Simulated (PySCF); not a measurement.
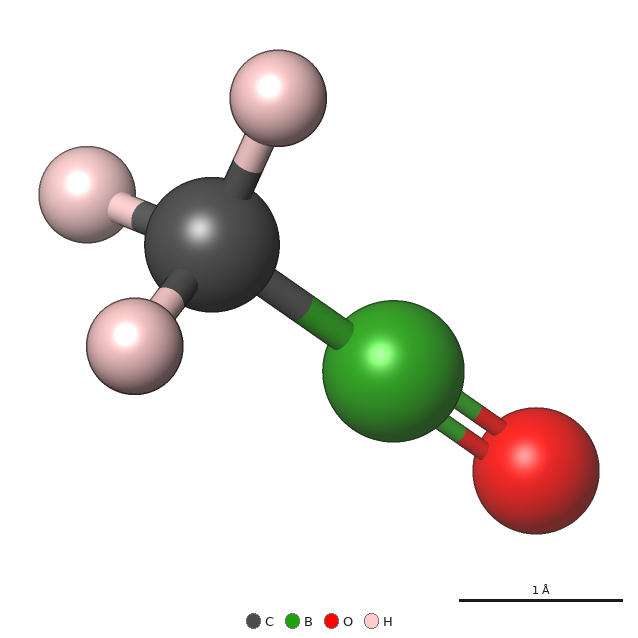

Rendered structure (ball-and-stick style).

The geometry was computed by an optimisation with PBE0-D3(BJ)/def2-SVP. No frequency run is at hand to confirm it as a minimum.

Description:

It has 6 atoms: 1 carbon, 3 hydrogen, 1 boron and 1 oxygen (CH3BO). Its SMILES string is `CB=O`. It has no ring. This geometry has C3v symmetry. Coordination: 1 C tetrahedral; 1 B linear.

The PBE0-D3(BJ)/def2-SVP geometry optimisation behind this (6 atoms in its input) needed 3.2 s on one thread of Arm Neoverse V1, with a peak memory of 0.27 GiB. The host was shared, so the time is rough.
